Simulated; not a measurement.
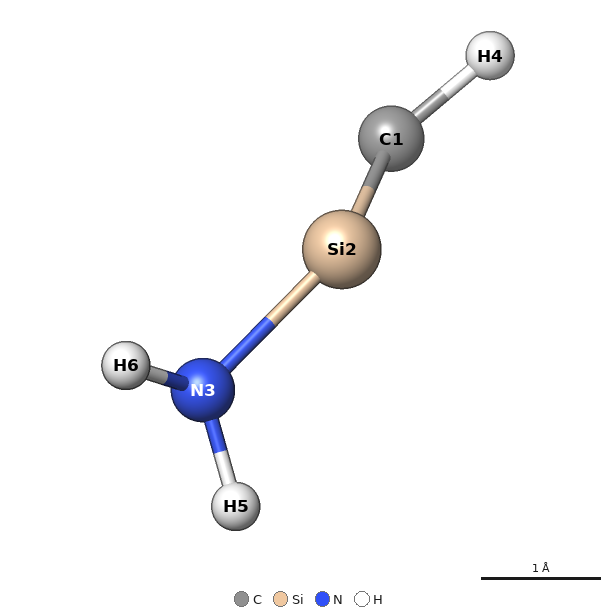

The view is orthographic, and the bar gives the scale. Computed geometry: PBE-D4/def2-SVP optimisation. No frequency run is at hand to confirm it as a minimum.

Give an XYZ file in the frame of the picture: x to the right, y up, z towards the viewer, origin at the mean of the atomic positions.

```xyz
6
CH3NSi
C    0.79   1.23  -1.20
Si   0.37   0.30   0.12
N   -0.81  -0.90   0.55
H    1.63   1.94  -1.35
H   -0.53  -1.88   0.57
H   -1.46  -0.69   1.31
```

Cost: a run of the calculation behind this (6 atoms in its input) took 26 s of wall time on 2 threads of Arm Neoverse V1. The host was shared, so the time is rough. The program was a development build.
